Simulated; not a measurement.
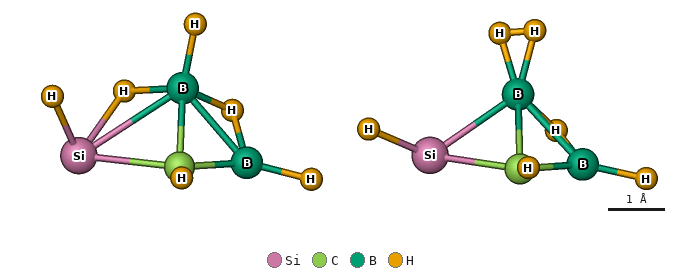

Two geometries of CH6B2Si, drawn at one scale. One is the start of a relaxation, the other its converged end. A ball-and-stick model, seen from a free direction.

Computed with an electronic-structure code, RKS PBE-D4/def2-SVP. Set-up: force threshold 0.03 eV/Å; at most 250 steps.

### Which geometry has the lower energy?

The left one is the relaxed one. It is one of the separated reactants of a reaction. Over 16 geometry steps the energy falls by 429.1 kJ/mol. Largest force component: 12 eV/Å at the start, 0.013 eV/Å at the end. The atom that moves furthest after the best rigid fit is an H atom (1.38 Å). By element the largest moves are H 1.38 Å, B 0.23 Å, Si 0.20 Å, C 0.15 Å. Near-neighbour distances that change, for instance: H–H 0.634 → 2.105 Å, H–Si 2.553 → 1.720 Å, B–Si 1.948 → 2.232 Å, B–H 1.150 → 1.362 Å. Bonds break, among them: H–H (0.63 → 2.11 Å). Bond angles that change, for instance: H–B–H 31.4° → 109.6°, Si–B–H 108.2° → 50.4°, B–Si–H 120.8° → 85.0°.

Timing: the run behind this (10 atoms in its input) needed 26 s on 2 threads of Intel Xeon Platinum 8223CL. Command: `dft run in.yaml --threads 2 --pin off --events-out ev --progress --plain --max-ram 4352MiB`. The host was shared, and the program was a development build.
